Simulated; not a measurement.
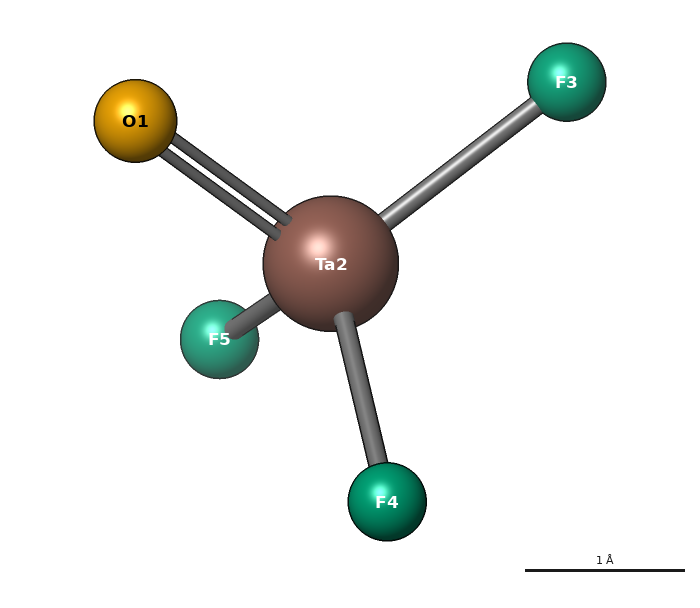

Orthographic view with a scale bar. The species is neutral and a spin singlet. Computed geometry: PBE-D4/def2-SVP optimisation. No frequency run is at hand to confirm it as a minimum.

Write Cartesian coordinates in Å in the frame of the picture: x to the right, y up, z towards the viewer, origin at the mean of the atomic positions.

```xyz
5
TaOF3
O   -1.22   0.89   0.80
Ta   0.02  -0.01  -0.01
F    1.51   1.13  -0.16
F    0.37  -1.52   1.07
F   -0.68  -0.49  -1.70
```

Cost: the run behind this (5 atoms in its input) took 16 s (wall time) on 4 threads of Intel Xeon Platinum 8259CL. The host was shared, and the program was a development build.
